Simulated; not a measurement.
# Magnetic state of free-standing square Cr monolayer, spacing 3.072 A from several starts

A self-consistent run ends on one state, which hangs on the start. Several orders of free-standing square Cr monolayer, spacing 3.072 A are therefore started and their energies compared.

Program: an electronic-structure code. Level of theory: r²SCAN; plane-wave spin-polarised DFT, collinear, PAW, self-consistent single point; PAW set soft_1. Results are calculated unless marked as measured.

### 1. Set-up

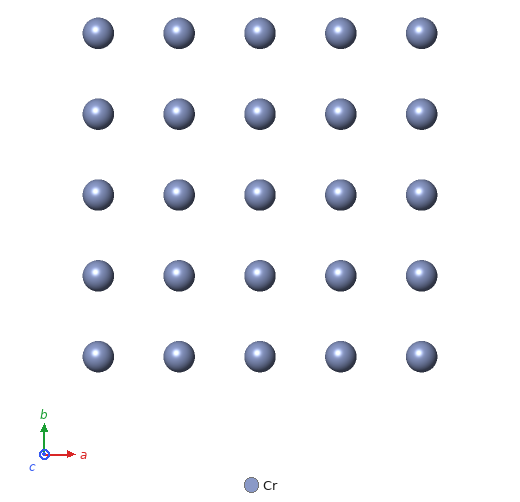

The starting structure, seen from above (chromium light blue). 4×4×1 cells are drawn. Some periodic images of atoms are drawn too.

The cell holds 1 atom: 1 Cr. Cell: a = 3.072 Å, b = 3.072 Å, c = 14.000 Å, α = 90.0°, β = 90.0°, γ = 90.0°. model lattice. Vacuum lies along c.

### 2. Order 1, typed as ferro +

A self-consistent run from these starting moments shows which magnetic state they lead to.

All moments start parallel, the simplest order.

input.yaml reads:

```yaml
crystal:
  lattice:
    - [3.072, 0.0, 0.0]
    - [0.0, 3.072, 0.0]
    - [0.0, 0.0, 14.0]
  atoms:
    - { symbol: Cr, position: [0.0, 0.0, 0.5], spin: 2.5 }
magnetization:
  spin_polarized: true
kpoints:
  mp_grid: { grid: [14, 14, 1] }
hamiltonian:
  xc: r2scan
  pseudopotentials: { kind: paw, paw: { folder: soft_1 } }
scf:
  occupations: { method: fermi_dirac, width: 0.1 }
  lower_state_search: "off"
checkpoint:
  write: ground.run
  compress: false
  write_wavefunctions: false
  write_every: 100000
```

Command:

```
$ dft run input.yaml --threads 4 --pin off --max-ram 8192MiB --backend cpu --events-out ev --progress --plain --runs-dir out
```

Numbers of over 12 decimals in the logs are rounded to 6 here.

Output:

```text
Engine: dft, aarch64-unknown-linux-gnu
Pseudopotentials: kind: paw
Pseudopotential: Cr, paw, valence charge 14, recommended cutoff 500 eV (meta_gga), soft_1/Cr.paw
Functional definition: r2SCAN
  parameter k0 = 0.174
  parameter k1 = 0.065
  parameter a1 = 4.9479
  exchange = r2scan_x(k0 = k0, k1 = k1, a1 = a1)
  correlation = r2scan_c
Crystal: 1 atoms, lattice volume = 132.121 Å³
Basis set: ecut = 500 eV, 3387 PW (Γ), exchange–correlation on 96×96×432 points (64 copies of the dense FFT grid, shifted against one another)
Bands: 13, of which v1, the nominal top of the filled ones, is band 7 counted from 1 (6 counted from 0)
Symmetry: 16 space group operations
Space group: P4/mmm (ITA 123), of the structure as read, at distance tolerance 5.1e-5 Å
Magnetic group: BNS 123.339 (UNI 999), of the structure as read, at distance tolerance 5.1e-5 Å
k-points: 36 of 196
Non-local potential: Cr, projectors of the file, l = 0: 3, l = 1: 2, l = 2: 3, l = 3: 1
PAW form: soft (Blöchl's): semilocal exchange-correlation on the pseudo side does not see the compensation charge
PAW frozen core: Cr, regenerated for the run's functional (the file was generated under x = pbe(κ = 0.804, μ = 0.219515), c = pbe(β = 0.066725))
PAW one-centre angular grid: Cr, 590 points (default); XC on 160 Gauss nodes
Initial density: superposition of atomic densities (neutral atoms: chi_scale 0, normalization atom)
Starting moments: Σ|m| = 2.5 μB on 1 of 1 site
Initial wavefunctions: pseudopotential atomic-orbital guess
Functional: x = r2scan, c = r2scan; τ floored in thin density (d = 2e-4 eV/Å³)
SCF iter   1: F=-3378.712656 eV  HF=-3378.815715 eV  |F-HF|=1.03e-1  |Δ(HF+E_count)|=         —  Δρ=3.94e-2 (↑1.65e-2 ↓3.94e-2)  dr2=1.54e0  dr2_τ=5.87e-2  dr2_m=8.08e-1  M=4.184 μB ∫|m|=4.184 μB  β_m=1.00  ethr=3.10e-3  ⟨swp⟩=5.0  Hψ=5178  notcnv=0
preconditioner: auto → LDOS  [metal: Δε(μ)=0.009 eV  Ē_g=4.271 eV  σ=0.100 eV  W_gap=0.02  n_scr=8 (ndim 8)  ℏωp=7.9 eV  f_vac=0.661  D(μ)=3.18/eV (n_scr^D=12)]
spin=Collinear: LDOS preconditioning applied to the charge; magnetization (m = ρ↑ − ρ↓) channel mixes plain (no charge-response kernel on spin).
SCF iter   2: F=-3380.127089 eV  HF=-3379.169755 eV  |F-HF|=9.57e-1  |Δ(HF+E_count)|=   3.54e-1  Δρ=1.76e-2 (↑1.20e-2 ↓1.76e-2)  dr2=1.36e-1  dr2_τ=1.04e-2  dr2_m=2.48e-1  M=4.777 μB ∫|m|=4.777 μB  β_m=1.00  ethr=3.10e-3  ⟨swp⟩=2.2  Hψ=2581  notcnv=0  defer=3  κ⁻¹=1.0e0(r=1)
SCF iter   3: F=-3380.255972 eV  HF=-3379.410628 eV  |F-HF|=8.45e-1  |Δ(HF+E_count)|=   2.41e-1  Δρ=4.35e-3 (↑4.11e-3 ↓4.35e-3)  dr2=3.12e-2  dr2_τ=6.50e-4  dr2_m=1.57e-2  M=4.947 μB ∫|m|=4.947 μB  β_m=1.00  ethr=9.71e-4  ⟨swp⟩=2.9  Hψ=1790  notcnv=0  defer=3  κ⁻¹=6.2e-3(r=2)
SCF iter   4: F=-3380.282984 eV  HF=-3379.798430 eV  |F-HF|=4.85e-1  |Δ(HF+E_count)|=   3.88e-1  Δρ=1.76e-3 (↑1.76e-3 ↓1.37e-3)  dr2=7.14e-3  dr2_τ=5.26e-5  dr2_m=1.76e-3  M=5.010 μB ∫|m|=5.010 μB  β_m=1.20  ethr=2.23e-4  ⟨swp⟩=2.7  Hψ=2027  notcnv=0  defer=3
Mixer restart at iter 4: flushing history
spin-set hold released at iteration 4 (site moments contracting): the magnetisation degrees of freedom join the quasi-Newton model from the next iteration; the mixer history was flushed
SCF iter   5: F=-3380.296359 eV  HF=-3380.027796 eV  |F-HF|=2.69e-1  |Δ(HF+E_count)|=   2.29e-1  Δρ=1.72e-3 (↑1.72e-3 ↓8.08e-4)  dr2=4.54e-3  dr2_τ=5.91e-5  dr2_m=1.02e-3  M=5.072 μB ∫|m|=5.072 μB  β_m=1.20  ethr=5.10e-5  ⟨swp⟩=2.0  Hψ=2304  notcnv=0  defer=3  κ⁻¹=1.0e0(r=1)
SCF iter   6: F=-3380.300368 eV  HF=-3380.140815 eV  |F-HF|=1.60e-1  |Δ(HF+E_count)|=   1.13e-1  Δρ=1.21e-3 (↑1.21e-3 ↓6.96e-4)  dr2=4.04e-3  dr2_τ=4.81e-5  dr2_m=1.63e-4  M=5.095 μB ∫|m|=5.096 μB  β_m=1.20  ethr=3.24e-5  ⟨swp⟩=2.0  Hψ=2122  notcnv=0  defer=3  κ⁻¹=8.5e-2(r=2)
SCF iter   7: F=-3380.304409 eV  HF=-3380.249472 eV  |F-HF|=5.49e-2  |Δ(HF+E_count)|=   1.09e-1  Δρ=8.52e-4 (↑8.52e-4 ↓3.73e-4)  dr2=1.48e-3  dr2_τ=1.57e-5  dr2_m=2.00e-4  M=5.104 μB ∫|m|=5.104 μB  β_m=1.20  ethr=2.88e-5  ⟨swp⟩=2.0  Hψ=2035  notcnv=0  defer=3  κ⁻¹=5.2e-2(r=3)
SCF iter   8: F=-3380.306951 eV  HF=-3380.306404 eV  |F-HF|=5.47e-4  |Δ(HF+E_count)|=   5.69e-2  Δρ=1.51e-4 (↑1.51e-4 ↓1.38e-4)  dr2=1.05e-4  dr2_τ=1.45e-6  dr2_m=1.59e-6  M=5.126 μB ∫|m|=5.127 μB  β_m=1.20  ethr=1.06e-5  ⟨swp⟩=2.3  Hψ=2192  notcnv=0  defer=3  κ⁻¹=2.8e-3(r=4)
SCF iter   9: F=-3380.307002 eV  HF=-3380.306490 eV  |F-HF|=5.12e-4  |Δ(HF+E_count)|=   8.51e-5  Δρ=9.56e-5 (↑6.47e-5 ↓9.56e-5)  dr2=2.08e-5  dr2_τ=1.22e-6  dr2_m=8.77e-7  M=5.129 μB ∫|m|=5.129 μB  β_m=1.20  ethr=7.52e-7  ⟨swp⟩=2.6  Hψ=1901  notcnv=0  defer=3  κ⁻¹=1.5e-3(r=5)
SCF iter  10: F=-3380.307031 eV  HF=-3380.307008 eV  |F-HF|=2.38e-5  |Δ(HF+E_count)|=   5.18e-4  Δρ=3.73e-5 (↑3.73e-5 ↓2.27e-5)  dr2=2.65e-6  dr2_τ=1.02e-7  dr2_m=2.88e-7  M=5.130 μB ∫|m|=5.130 μB  β_m=1.20  ethr=1.49e-7  ⟨swp⟩=2.1  Hψ=1811  notcnv=0  defer=4  κ⁻¹=5.3e-4(r=6)
SCF iter  11: F=-3380.307033 eV  HF=-3380.307024 eV  |F-HF|=8.91e-6  |Δ(HF+E_count)|=   1.62e-5  Δρ=2.43e-5 (↑2.43e-5 ↓1.80e-5)  dr2=1.08e-6  dr2_τ=4.31e-8  dr2_m=1.82e-7  M=5.130 μB ∫|m|=5.131 μB  β_m=1.20  ethr=1.89e-8  ⟨swp⟩=2.4  Hψ=1222  notcnv=0  defer=4  κ⁻¹=2.9e-5(r=7)
SCF iter  12: F=-3380.307033 eV  HF=-3380.307032 eV  |F-HF|=1.74e-6  |Δ(HF+E_count)|=   7.90e-6  Δρ=6.35e-6 (↑6.35e-6 ↓5.60e-6)  dr2=7.70e-8  dr2_τ=2.55e-9  dr2_m=1.86e-8  M=5.131 μB ∫|m|=5.131 μB  β_m=1.20  ethr=7.14e-10  ⟨swp⟩=1.5  Hψ=2607  notcnv=0  κ⁻¹=7.3e-6(r=8)
iter 13 met the thresholds in force, and the SCF goes on: an eigenvalue changes by 16.40 meV, over its tolerance of 10.00 meV (output.eigenvalues, Limitations)
SCF iter  13: F=-3380.307034 eV  HF=-3380.307033 eV  |F-HF|=3.24e-7  |Δ(HF+E_count)|=   1.57e-6  Δρ=2.48e-6 (↑2.48e-6 ↓2.36e-6)  dr2=1.28e-8  dr2_τ=3.44e-10  dr2_m=1.64e-9  M=5.130 μB ∫|m|=5.131 μB  β_m=1.20  ethr=5.50e-10  ⟨swp⟩=2.5  Hψ=1768  notcnv=0  κ⁻¹=5.6e-6(r=8)
iter 14 met the thresholds in force, and the SCF goes on: an eigenvalue changes by 13.05 meV, over its tolerance of 10.00 meV (output.eigenvalues, Limitations)
SCF iter  14: F=-3380.307034 eV  HF=-3380.307034 eV  |F-HF|=1.49e-7  |Δ(HF+E_count)|=   2.15e-7  Δρ=1.65e-6 (↑1.65e-6 ↓1.64e-6)  dr2=4.72e-9  dr2_τ=2.94e-10  dr2_m=1.67e-10  M=5.130 μB ∫|m|=5.131 μB  β_m=1.00  ethr=9.15e-11  ⟨swp⟩=1.0  Hψ=2662  notcnv=0
Mixer restart at iter 14: flushing history
SCF iter  15: F=-3380.307034 eV  HF=-3380.307034 eV  |F-HF|=3.22e-9  |Δ(HF+E_count)|=   1.67e-7  Δρ=7.80e-7 (↑7.80e-7 ↓5.39e-7)  dr2=8.40e-10  dr2_τ=1.43e-11  dr2_m=2.12e-10  M=5.130 μB ∫|m|=5.131 μB  ethr=3.37e-11  ⟨swp⟩=1.0  Hψ=2677  notcnv=0
SCF 1 converged in 15 iterations: F = -3380.307034 eV  dr2 = 8.40e-10
  greatest PAW one-centre occupation: 1.000 electrons in one spin orbital (limit 2), on the Cr atom at site 0 (counted from 0), in its partial waves of l = 1
this state was not tested for a lower state beside it, because the mixer in use, unlike msr1, does not test its closes by its own steps (another_mixer; see scf.mixing.algorithm and scf.lower_state_search)
SCF converged after 15 iterations
an eigenvalue changed by more than its tolerance at an iteration that met the thresholds in force, so the SCF went on 2 times, its first undamped step at iteration 14: the last check found none over its tolerance
Magnetization: 5.1303 μB (9.5651 up, 4.4349 down)
Absolute magnetization: 5.1306 μB (∫|ρ↑−ρ↓|, with the PAW one-centre terms)
Spin contamination: 0.0062 ħ² per cell (⟨S²⟩ above its minimum at these occupations)
Per-site moments (μB) at R_I (Å): [(4.472143, 1.2672)]
Free energy (F): -3380.307034 eV
Harris-Foulkes:  -3380.307034 eV  (|F-HF|=3.22e-9)
Internal energy: -3380.280509 eV  (E = F + TS)
E sigma→0 (E₀):  -3380.293771 eV
Entropy (-TS):   -0.026525 eV (-26.525 meV/atom)
Fermi energy:    -1.737133 eV
--- Per-component energies (eV) ---
  E_band       = -432.396840
  E_kinetic    = 299.700112
  E_local      = -5237.153761  (includes V_loc(G=0)·N_el)
  E_nonlocal   = 55.506047
  E_hartree    = 2447.304223
  E_xc         = -106.184318
  E_vxc        = -157.227846  (∫ρ·V_xc dr)
  E_paw        = -1239.800966  (= ΣΔE_a)
  E_vpaw       = -299.704941  (= ΣTr[D̂ρ^β])
  E_aug_tail   = 0.000333  (compensation charges beyond the density's cutoff)
  E_vtau       = 11.876577  (kinetic-family band-sum trace: ∫τ·v_τ [+ j·A + Jᵃ·Aᵃ] dr)
  E_ewald      = 400.620148
  E_core_change = -0.272327  (= ΣΔE_core)
  E_smearing   = -0.026525  (= −TS)
  E_closure    = 0.000000  (closes the sum)
  Σ components = -3380.307034   (vs F -3380.307034, Δ=0.00e0)
```

Elapsed: 9.6 s, on 4 threads of Arm Neoverse V1, shared host; peak memory 0.65 GiB; 37 s of CPU time.

Site moment by atom:

| atom | site moment (μB) |
| --- | --- |
| Cr1 | 4.47 |

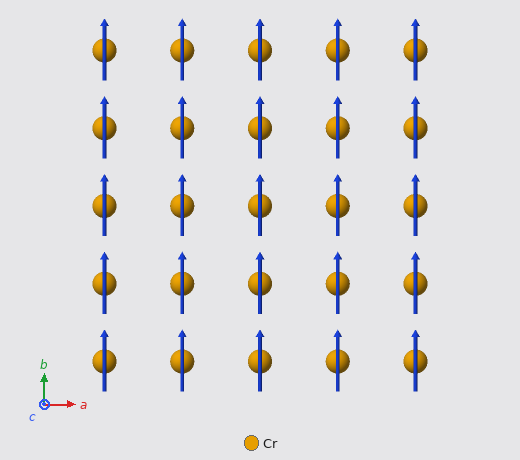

Site moment as arrows, the longest 4.47 μB. Up and down stand for the sign. Arrows give size and sign along the axis of quantisation, drawn up and down the page. 4×4×1 cells are drawn. Some periodic images of atoms are drawn too.

The run ends ferromagnetic, with moments up to 4.47 μB.

### 3. Order 2, typed as antiferro q=(1/2,1/2,0) +−

Wavevectors q are in fractions of the reciprocal vectors of the first cell as typed.

Opposed moments come next; the k mesh has the same density, so that energies compare.

The cell is doubled to 2 atoms to hold this order.

input.yaml, the sections that differ from step 2:

```yaml
crystal:
  lattice:
    - [6.144, 0.0, 0.0]
    - [3.072, 3.072, 0.0]
    - [0.0, 0.0, 14.0]
  atoms:
    - { symbol: Cr, position: [0.0, 0.0, 0.5], spin: 2.5 }
    - { symbol: Cr, position: [0.5, 0.0, 0.5], spin: -2.5 }
kpoints:
  mp_grid: { grid: [7, 14, 1] }
# magnetization, hamiltonian, scf, checkpoint: as in step 2
```

Output:

```text
[...]
Crystal: 2 atoms, lattice volume = 264.241 Å³
Basis set: ecut = 500 eV, 6699 PW (Γ), exchange–correlation on 180×128×432 points (64 copies of the dense FFT grid, shifted against one another)
Bands: 21, of which v1, the nominal top of the filled ones, is band 14 counted from 1 (13 counted from 0)
[... 1 set-up line as in the run before ...]
[...]
k-points: 20 of 98
[...]
Starting moments: Σ|m| = 5 μB on 2 of 2 sites
Starting magnetic order: antiferromagnet; a translation exchanges its spin sublattices: spin-degenerate at every k-point
[...]
the translation (0.5, 0, 0) carries every atom to within crystal.symmetry.tolerance of an atom of its element with the starting moment reversed, but both spin channels are solved: the dense FFT box has an odd point count along it
SCF iter   1: F=-6758.577671 eV  HF=-6758.204200 eV  |F-HF|=3.73e-1  |Δ(HF+E_count)|=         —  Δρ=2.98e-2 (↑2.98e-2 ↓2.98e-2)  dr2=2.26e0  dr2_τ=1.16e-1  dr2_m=1.71e0  M=0.000 μB ∫|m|=7.825 μB  β_m=1.00  ethr=3.10e-3  ⟨swp⟩=5.5  Hψ=3983  notcnv=0
[...]
SCF iter  16: F=-6760.902227 eV  HF=-6760.902227 eV  |F-HF|=3.83e-8  |Δ(HF+E_count)|=   2.11e-7  Δρ=5.85e-7 (↑5.55e-7 ↓5.85e-7)  dr2=1.51e-9  dr2_τ=2.21e-11  dr2_m=4.08e-10  M=-0.000 μB ∫|m|=9.405 μB  ethr=1.64e-11  ⟨swp⟩=3.0  Hψ=1919  notcnv=0
SCF 1 converged in 16 iterations: F = -6760.902227 eV  dr2 = 1.51e-9
[...]
SCF converged after 16 iterations
Magnetization: -0.0000 μB (14.0000 up, 14.0000 down)
Absolute magnetization: 9.4046 μB (∫|ρ↑−ρ↓|, with the PAW one-centre terms)
[...]
Per-site moments (μB) at R_I (Å): [(4.328421, 1.2672), (-4.328422, 1.2672)]
Free energy (F): -6760.902227 eV
[...]
Internal energy: -6760.855445 eV  (E = F + TS)
E sigma→0 (E₀):  -6760.878836 eV
Entropy (-TS):   -0.046782 eV (-23.391 meV/atom)
Fermi energy:    -1.985650 eV
[...]
```

Run time: 20 s. Hardware: 4 threads; peak memory 1.3 GiB; 79 s of CPU time.

Site moment by atom:

| atom | site moment (μB) |
| --- | --- |
| Cr1 | 4.33 |
| Cr2 | -4.33 |

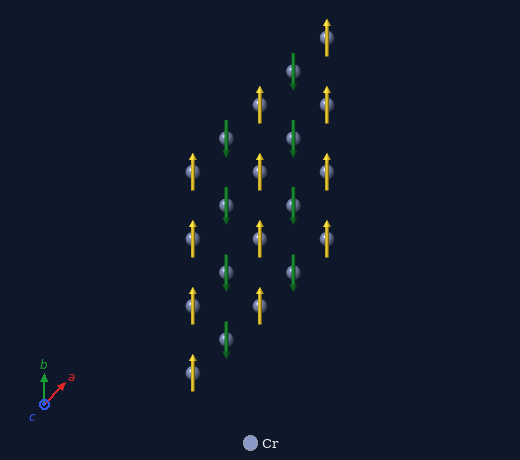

Site moment as arrows, the longest 4.33 μB. Up and down stand for the sign. Arrows give size and sign along the axis of quantisation, drawn up and down the page. The two directions have two colours. 2×3×1 cells are drawn. Some periodic images of atoms are drawn too.

The run ends antiferromagnetic, with moments up to 4.33 μB, 144 meV an atom below the first run in free energy.

### 4. Order 3, typed as antiferro q=(0,1/2,0) +−

A self-consistent run from these starting moments shows which magnetic state they lead to.

The cell is doubled to 2 atoms to hold this order.

This run holds the same structure in another cell (a 6.144 → 3.072 Å, b 4.344 → 6.144 Å, γ 45.0 → 90.0°).

input.yaml, the sections that differ from step 3:

```yaml
crystal:
  lattice:
    - [3.072, 0.0, 0.0]
    - [0.0, 6.144, 0.0]
    - [0.0, 0.0, 14.0]
  atoms:
    - { symbol: Cr, position: [0.0, 0.0, 0.5], spin: 2.5 }
    - { symbol: Cr, position: [0.0, 0.5, 0.5], spin: -2.5 }
kpoints:
  mp_grid: { grid: [14, 7, 1] }
# magnetization, hamiltonian, scf, checkpoint: as in step 3
```

Output:

```text
[...]
Crystal: 2 atoms, lattice volume = 264.241 Å³
Basis set: ecut = 500 eV, 6751 PW (Γ), exchange–correlation on 96×180×432 points (64 copies of the dense FFT grid, shifted against one another)
Bands: 21, of which v1, the nominal top of the filled ones, is band 14 counted from 1 (13 counted from 0)
Symmetry: 8 space group operations
[...]
k-points: 32 of 98
[...]
SCF converged after 14 iterations
Magnetization: -0.0000 μB (14.0000 up, 14.0000 down)
Absolute magnetization: 10.0479 μB (∫|ρ↑−ρ↓|, with the PAW one-centre terms)
[...]
Per-site moments (μB) at R_I (Å): [(4.441292, 1.2672), (-4.441293, 1.2672)]
Free energy (F): -6760.972507 eV
[...]
Internal energy: -6760.928165 eV  (E = F + TS)
E sigma→0 (E₀):  -6760.950336 eV
Entropy (-TS):   -0.044342 eV (-22.171 meV/atom)
Fermi energy:    -1.730518 eV
[...]
```

Elapsed: 19 s, on 4 threads; peak memory 1.2 GiB; 75 s of CPU time.

Site moment by atom:

| atom | site moment (μB) |
| --- | --- |
| Cr1 | 4.44 |
| Cr2 | -4.44 |

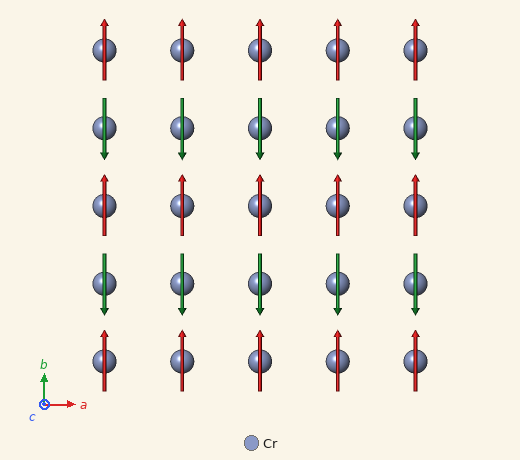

Site moment as arrows, the longest 4.44 μB. Up and down stand for the sign. Arrows give size and sign along the axis of quantisation, drawn up and down the page. The two directions have two colours. 4×2×1 cells are drawn. Some periodic images of atoms are drawn too.

The run ends antiferromagnetic, with moments up to 4.44 μB, 179 meV an atom below the first run in free energy.

### 5. Ranking

Lowest of the starts tried; no proof of the ground state. Ranking, by row:

| typed order | final state | order kept | energy over the lowest (meV an atom) | energy (meV a magnetic atom) | largest moment (μB) | net moment (μB a cell) | atoms |
| --- | --- | --- | --- | --- | --- | --- | --- |
| antiferro q=(0,1/2,0) +- | antiferromagnetic | yes | 0 | 0 | 4.441 | 0 | 2 |
| antiferro q=(1/2,1/2,0) +- | antiferromagnetic | yes | 35.14 | 35.14 | 4.328 | 0 | 2 |
| ferro + | ferromagnetic | yes | 179.2 | 179.2 | 4.472 | 5.13 | 1 |

### 6. Check by the couplings

Couplings from a run on the lowest state (constrained moments), the nearest shells, then any above a tenth of the largest J:

| pair | distance (Å) | mean J (meV) | range within the shell (meV) |
| --- | --- | --- | --- |
| Cr–Cr | 3.07 | -14.4 | 22 |
| Cr–Cr | 4.34 | -13.7 | 0 |

With E = −Σ J e·e over ordered pairs, summed pair by pair out to 6.14 Å, the orders cost (meV a magnetic atom):

| typed order | self-consistent | from the couplings |
| --- | --- | --- |
| antiferro q=(0,1/2,0) +- | 0.0 | 0.0 |
| antiferro q=(1/2,1/2,0) +- | 35.1 | 95.0 |
| ferro + | 179.2 | 210.1 |

### 7. Outcome

```
lowest state found                : antiferromagnetic (typed antiferro q=(0,1/2,0) +−)
largest site moment in that state : 4.44 μB
net moment a cell in that state   : 0 μB
next state                        : antiferromagnetic, 35.1 meV a magnetic atom higher
```

What this shows: Of the runs that finished, the antiferromagnetic state from the start «antiferro q=(0,1/2,0) +−» lies lowest, with moments up to 4.44 μB, 35 meV a magnetic atom below the next, another antiferromagnetic state. The moments on Cr change by no more than 4 % between the orders, so they keep their size. The couplings rank the orders as the self-consistent runs do; the largest miss is 59.8 meV, on an order at 35.1 meV.

**Limits.** Only free energies at a smearing of 0.1 eV are compared; with states at the Fermi level the differences shift at zero width. Only 3 distinct collinear end states were compared; further patterns, canted and longer-period orders are not in the ranking. The program's own search for lower states was off in the run that this rests on.

[Logs and program files are shortened in this print: banners, set-up blocks, solver, clock and traceback lines can be left out without a mark of their own.]

[Logs are printed without paths, hosts, clocks, repeated set-up lines and the standing remarks that a program may print on its own settings, such as how far it seeks lower states.]

[Hosts, paths, dates, database ids (printed as entryN), source tags and the programs' standing remarks are cut or masked in the printed files.]

[Where a cell is said to come from a database of computed structures, the database is the Materials Project.]
